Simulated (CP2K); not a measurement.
# NEXAFS of benzothiophene from linear-response TDDFT, part 2 of 2

Aim: the absorption lines of gas-phase benzothiophene (S L₂,₃ edge), atom by atom, and how they depend on functional, basis and the core-level correction.

CP2K 2026.2; core excitations of benzothiophene by linear-response TDDFT with core-valence separation.

So far. Step 2 (Relaxing the start structure): The optimisation converged. Bond lengths (Å): C1–C2 1.410, C1–C9 1.390, C2–C3 1.392, C3–C4 1.402, C4–S5 1.741, C4–C8 1.424, S5–C6 1.735, C6–C7 1.367, C7–C8 1.436, C8–C9 1.411, C–H 1.086 to 1.090. Step 4 (GW2X correction, S L₂,₃ edge): The lowest line over the strength cut lies at 167.00 eV, against 164.19 eV (PBEh(45%), aug-cc-pVDZ).

### 5. Another functional, S L₂,₃ edge

Level of this step: core excitations by linear-response TDDFT with core-valence separation, all-electron GAPW, PBE0, spin-orbit coupling (CP2K).

Changed: functional from PBEh(45%) to PBE0.

The input, run.inp:

```
&GLOBAL
  PROJECT mol
  RUN_TYPE ENERGY
  PRINT_LEVEL LOW
  PREFERRED_DIAG_LIBRARY SCALAPACK
&END GLOBAL
&FORCE_EVAL
  &DFT
    BASIS_SET_FILE_NAME EMSL_BASIS_SETS
    POTENTIAL_FILE_NAME POTENTIAL
    AUTO_BASIS RI_XAS MEDIUM
    CHARGE 0
    &MGRID
      CUTOFF 300
      REL_CUTOFF 50
      NGRIDS 5
    &END MGRID
    &QS
      METHOD GAPW
    &END QS
    &POISSON
      PERIODIC NONE
      PSOLVER WAVELET
    &END POISSON
    &SCF
      SCF_GUESS ATOMIC
      EPS_SCF 1.0E-07
      MAX_SCF 60
    &END SCF
    &RELATIVISTIC
      METHOD ZORA
      ZORA_TYPE MP
      TRANSFORMATION ATOM
    &END RELATIVISTIC
    &XC
      &XC_FUNCTIONAL
        &HYB_GGA_XC_PBEH
        &END HYB_GGA_XC_PBEH
      &END XC_FUNCTIONAL
      &HF
        FRACTION 0.25
        &MEMORY
          MAX_MEMORY 6000
        &END MEMORY
      &END HF
    &END XC
    &XAS_TDP
      &DONOR_STATES
        DEFINE_EXCITED BY_INDEX
        ATOM_LIST 5
        STATE_TYPES 2p
        N_SEARCH 13
        LOCALIZE
      &END DONOR_STATES
      TAMM_DANCOFF T
      N_EXCITED 16
      EXCITATIONS RCS_SINGLET
      EXCITATIONS RCS_TRIPLET
      SOC
      GRID S 150 200
      &KERNEL
        RI_REGION 3
        &XC_FUNCTIONAL
          &HYB_GGA_XC_PBEH
          &END HYB_GGA_XC_PBEH
        &END XC_FUNCTIONAL
        &EXACT_EXCHANGE
          FRACTION 0.25
        &END EXACT_EXCHANGE
      &END KERNEL
    &END XAS_TDP
    &LOCALIZE
    &END LOCALIZE
  &END DFT
  &SUBSYS
    &CELL
      ABC 15 15 15
      PERIODIC NONE
    &END CELL
    &TOPOLOGY
      &CENTER_COORDINATES
      &END CENTER_COORDINATES
    &END TOPOLOGY
    &COORD
      C    -1.819120   -0.917731   -0.330840
      C    -2.125432    0.455208   -0.239762
      C    -1.125405    1.397653   -0.014881
      C     0.195340    0.946559    0.116785
      S     1.616043    1.911447    0.399864
      C     2.628833    0.503324    0.398904
      C     1.934984   -0.656516    0.194572
      C     0.525989   -0.435818    0.028209
      C    -0.509944   -1.365818   -0.200167
      H    -2.620762   -1.634392   -0.507722
      H    -3.158365    0.785787   -0.345926
      H    -1.364914    2.458229    0.055468
      H     3.697598    0.619055    0.553850
      H     2.404229   -1.637820    0.163426
      H    -0.279075   -2.429168   -0.271779
    &END COORD
    &KIND C
      BASIS_SET aug-cc-pVDZ
      POTENTIAL ALL
    &END KIND
    &KIND S
      BASIS_SET aug-cc-pVDZ
      POTENTIAL ALL
    &END KIND
    &KIND H
      BASIS_SET aug-cc-pVDZ
      POTENTIAL ALL
    &END KIND
  &END SUBSYS
&END FORCE_EVAL
```

Launch:

```console
> OMP_NUM_THREADS=2 cp2k.psmp -i run.inp -o run.out
```

Numbers of over 12 decimals in the logs are rounded to 6 here.

Output:

```text
 [... SCF ...]
 Total energy:                                              -707.895440
 [...]
  # Start of calculations for donor state of type 2p for atom   5 of kind S
    The following localized MO(s) have been associated with the donor state(s)
    based on the overlap with the components of a minimal STO basis:
                                             Spin   MO index     overlap(sum)
                                                1         11          1.25959
[...]
1        13      1.000
    Calculations done:
    First singlet XAS excitation energy (eV):                160.521514
    First triplet XAS excitation energy (eV):                160.350403
    First SOC XAS excitation energy (eV):                    160.016074
  !===========================================================================!
  !     End of TDDFPT driven X-rays absorption spectroscopy calculations      !
  !===========================================================================!
 ENERGY| Total FORCE_EVAL ( QS ) energy [hartree]           -707.895440
```

The job ended after 3 min (2 threads of Arm Neoverse V1, shared host; peak memory 4.1 GiB).

The lowest line over the strength cut lies at 160.48 eV, against 164.19 eV (PBEh(45%), aug-cc-pVDZ).

### 6. GW2X on another functional, S L₂,₃ edge

Changed: functional from PBEh(45%) to PBE0 and GW2X switched on. The orbitals of the earlier run with this functional and basis are copied in, so most of the SCF is skipped.

The input, run.inp:

```
&GLOBAL
  PROJECT mol
  RUN_TYPE ENERGY
  PRINT_LEVEL LOW
  PREFERRED_DIAG_LIBRARY SCALAPACK
&END GLOBAL
&FORCE_EVAL
  &DFT
    BASIS_SET_FILE_NAME EMSL_BASIS_SETS
    POTENTIAL_FILE_NAME POTENTIAL
    AUTO_BASIS RI_XAS MEDIUM
    CHARGE 0
    &MGRID
      CUTOFF 300
      REL_CUTOFF 50
      NGRIDS 5
    &END MGRID
    &QS
      METHOD GAPW
    &END QS
    &POISSON
      PERIODIC NONE
      PSOLVER WAVELET
    &END POISSON
    &SCF
      SCF_GUESS RESTART
      EPS_SCF 1.0E-07
      MAX_SCF 60
    &END SCF
    &RELATIVISTIC
      METHOD ZORA
      ZORA_TYPE MP
      TRANSFORMATION ATOM
    &END RELATIVISTIC
    &XC
      &XC_FUNCTIONAL
        &HYB_GGA_XC_PBEH
        &END HYB_GGA_XC_PBEH
      &END XC_FUNCTIONAL
      &HF
        FRACTION 0.25
        &MEMORY
          MAX_MEMORY 6000
        &END MEMORY
      &END HF
    &END XC
    &XAS_TDP
      &DONOR_STATES
        DEFINE_EXCITED BY_INDEX
        ATOM_LIST 5
        STATE_TYPES 2p
        N_SEARCH 13
        LOCALIZE
      &END DONOR_STATES
      TAMM_DANCOFF T
      N_EXCITED 16
      EXCITATIONS RCS_SINGLET
      EXCITATIONS RCS_TRIPLET
      SOC
      GRID S 150 200
      &KERNEL
        RI_REGION 3
        &XC_FUNCTIONAL
          &HYB_GGA_XC_PBEH
          &END HYB_GGA_XC_PBEH
        &END XC_FUNCTIONAL
        &EXACT_EXCHANGE
          FRACTION 0.25
        &END EXACT_EXCHANGE
      &END KERNEL
      &GW2X
      &END GW2X
    &END XAS_TDP
    &LOCALIZE
    &END LOCALIZE
  &END DFT
  &SUBSYS
    &CELL
      ABC 15 15 15
      PERIODIC NONE
    &END CELL
    &TOPOLOGY
      &CENTER_COORDINATES
      &END CENTER_COORDINATES
    &END TOPOLOGY
    &COORD
      C    -1.819120   -0.917731   -0.330840
      C    -2.125432    0.455208   -0.239762
      C    -1.125405    1.397653   -0.014881
      C     0.195340    0.946559    0.116785
      S     1.616043    1.911447    0.399864
      C     2.628833    0.503324    0.398904
      C     1.934984   -0.656516    0.194572
      C     0.525989   -0.435818    0.028209
      C    -0.509944   -1.365818   -0.200167
      H    -2.620762   -1.634392   -0.507722
      H    -3.158365    0.785787   -0.345926
      H    -1.364914    2.458229    0.055468
      H     3.697598    0.619055    0.553850
      H     2.404229   -1.637820    0.163426
      H    -0.279075   -2.429168   -0.271779
    &END COORD
    &KIND C
      BASIS_SET aug-cc-pVDZ
      POTENTIAL ALL
    &END KIND
    &KIND S
      BASIS_SET aug-cc-pVDZ
      POTENTIAL ALL
    &END KIND
    &KIND H
      BASIS_SET aug-cc-pVDZ
      POTENTIAL ALL
    &END KIND
  &END SUBSYS
&END FORCE_EVAL
```

Output:

```text
 [... SCF ...]
 Total energy:                                              -707.895440
 [...]
  # Start of calculations for donor state of type 2p for atom   5 of kind S
    The following localized MO(s) have been associated with the donor state(s)
    based on the overlap with the components of a minimal STO basis:
                                             Spin   MO index     overlap(sum)
                                                1         11          1.25959
[...]
First SOC XAS excitation energy (eV):                    168.119598
    Ionization potentials for XPS (GW2X + SOC):              171.915640
                                                             170.915449
                                                             170.847927
  !===========================================================================!
  !     End of TDDFPT driven X-rays absorption spectroscopy calculations      !
  !===========================================================================!
 ENERGY| Total FORCE_EVAL ( QS ) energy [hartree]           -705.664711
```

Wall time 72 s (2 threads); peak memory 4.4 GiB; 2.2 min of CPU time.

The closing ENERGY line (-705.665 Ha) differs from the SCF total energy (-707.895 Ha); it is printed after the GW2X step and isn't used here.

The lowest line over the strength cut lies at 168.56 eV, against 164.19 eV (PBEh(45%), aug-cc-pVDZ).

Core ionisation energies at this level: S5 170.85/170.92/171.92 eV; the 2p½ level lies 1.03 eV above the 2p3/2 pair.

### 7. Another basis, S L₂,₃ edge

Changed: basis from aug-cc-pVDZ to aug-pc-1.

The input, run.inp:

```
&GLOBAL
  PROJECT mol
  RUN_TYPE ENERGY
  PRINT_LEVEL LOW
  PREFERRED_DIAG_LIBRARY SCALAPACK
&END GLOBAL
&FORCE_EVAL
  &DFT
    BASIS_SET_FILE_NAME EMSL_BASIS_SETS
    POTENTIAL_FILE_NAME POTENTIAL
    AUTO_BASIS RI_XAS MEDIUM
    CHARGE 0
    &MGRID
      CUTOFF 300
      REL_CUTOFF 50
      NGRIDS 5
    &END MGRID
    &QS
      METHOD GAPW
    &END QS
    &POISSON
      PERIODIC NONE
      PSOLVER WAVELET
    &END POISSON
    &SCF
      SCF_GUESS ATOMIC
      EPS_SCF 1.0E-07
      MAX_SCF 60
    &END SCF
    &RELATIVISTIC
      METHOD ZORA
      ZORA_TYPE MP
      TRANSFORMATION ATOM
    &END RELATIVISTIC
    &XC
      &XC_FUNCTIONAL
        &HYB_GGA_XC_PBEH
          _BETA 0.45
        &END HYB_GGA_XC_PBEH
      &END XC_FUNCTIONAL
      &HF
        FRACTION 0.45
        &MEMORY
          MAX_MEMORY 6000
        &END MEMORY
      &END HF
    &END XC
    &XAS_TDP
      &DONOR_STATES
        DEFINE_EXCITED BY_INDEX
        ATOM_LIST 5
        STATE_TYPES 2p
        N_SEARCH 13
        LOCALIZE
      &END DONOR_STATES
      TAMM_DANCOFF T
      N_EXCITED 16
      EXCITATIONS RCS_SINGLET
      EXCITATIONS RCS_TRIPLET
      SOC
      GRID S 150 200
      &KERNEL
        RI_REGION 3
        &XC_FUNCTIONAL
          &HYB_GGA_XC_PBEH
            _BETA 0.45
          &END HYB_GGA_XC_PBEH
        &END XC_FUNCTIONAL
        &EXACT_EXCHANGE
          FRACTION 0.45
        &END EXACT_EXCHANGE
      &END KERNEL
    &END XAS_TDP
    &LOCALIZE
    &END LOCALIZE
  &END DFT
  &SUBSYS
    &CELL
      ABC 15 15 15
      PERIODIC NONE
    &END CELL
    &TOPOLOGY
      &CENTER_COORDINATES
      &END CENTER_COORDINATES
    &END TOPOLOGY
    &COORD
      C    -1.819120   -0.917731   -0.330840
      C    -2.125432    0.455208   -0.239762
      C    -1.125405    1.397653   -0.014881
      C     0.195340    0.946559    0.116785
      S     1.616043    1.911447    0.399864
      C     2.628833    0.503324    0.398904
      C     1.934984   -0.656516    0.194572
      C     0.525989   -0.435818    0.028209
      C    -0.509944   -1.365818   -0.200167
      H    -2.620762   -1.634392   -0.507722
      H    -3.158365    0.785787   -0.345926
      H    -1.364914    2.458229    0.055468
      H     3.697598    0.619055    0.553850
      H     2.404229   -1.637820    0.163426
      H    -0.279075   -2.429168   -0.271779
    &END COORD
    &KIND C
      BASIS_SET aug-pc-1
      POTENTIAL ALL
    &END KIND
    &KIND S
      BASIS_SET aug-pc-1
      POTENTIAL ALL
    &END KIND
    &KIND H
      BASIS_SET aug-pc-1
      POTENTIAL ALL
    &END KIND
  &END SUBSYS
&END FORCE_EVAL
```

Output:

```text
 [... SCF ...]
 Total energy:                                              -707.874000
 [...]
  # Start of calculations for donor state of type 2p for atom   5 of kind S
    The following localized MO(s) have been associated with the donor state(s)
    based on the overlap with the components of a minimal STO basis:
                                             Spin   MO index     overlap(sum)
                                                1         11          1.25948
[...]
1        13      1.001
    Calculations done:
    First singlet XAS excitation energy (eV):                163.969754
    First triplet XAS excitation energy (eV):                163.721419
    First SOC XAS excitation energy (eV):                    163.375988
  !===========================================================================!
  !     End of TDDFPT driven X-rays absorption spectroscopy calculations      !
  !===========================================================================!
 ENERGY| Total FORCE_EVAL ( QS ) energy [hartree]           -707.874000
```

Wall time 2.7 min (2 threads); peak memory 4 GiB.

The lowest line over the strength cut lies at 163.57 eV, against 164.19 eV (PBEh(45%), aug-cc-pVDZ).

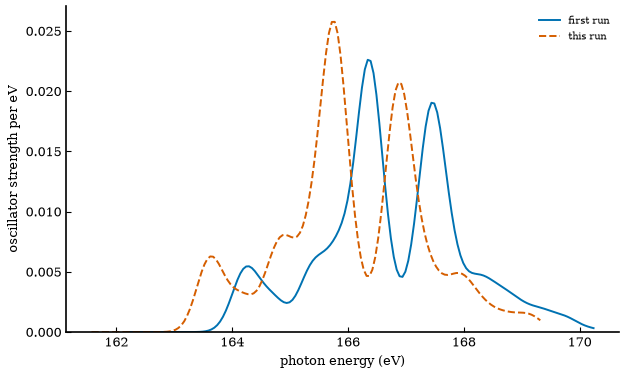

This run beside the first.

### 8. The S L₂,₃ edge level by level

| level | exact exchange (%) | S5 (eV) |
| --- | --- | --- |
| PBE0 | 25 | 160.6 |
| PBEh(45%) | 45 | 164.3 |
| PBE0 + GW2X | 25 | 168.7 |
| PBEh(45%) + GW2X | 45 | 167.1 |

First maxima of the broadened partial spectra.

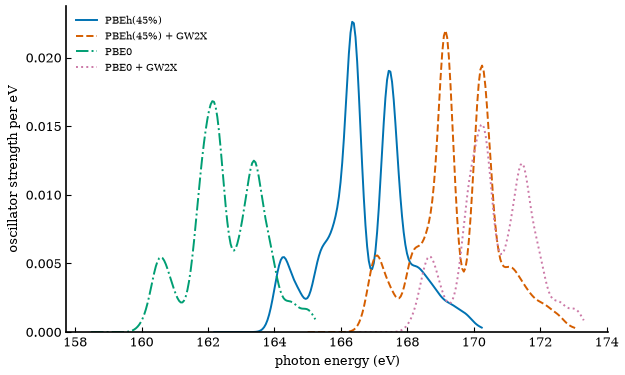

The spectrum at each level.

### 9. What came out

```
S L₂,₃ edge, leading lines, PBEh(45%) + GW2X : S5 169.13 eV
```

Lines are vertical, at one geometry, with no vibrational structure. GW2X ionisation energies and lines can be off by 1 to 2 eV either way, and a good line position may hide errors that cancel. Rydberg lines, and the discretised continuum above threshold, depend on the basis and the box.

[Banner, clock and machine lines of the logs are left out without a mark of their own.]

[Logs are printed without paths, hosts, clocks, repeated set-up lines and the standing remarks that a program may print on its own settings, such as how far it seeks lower states.]

[Hosts, paths, dates, database ids (printed as entryN), source tags and the programs' standing remarks are cut or masked in the printed files.]
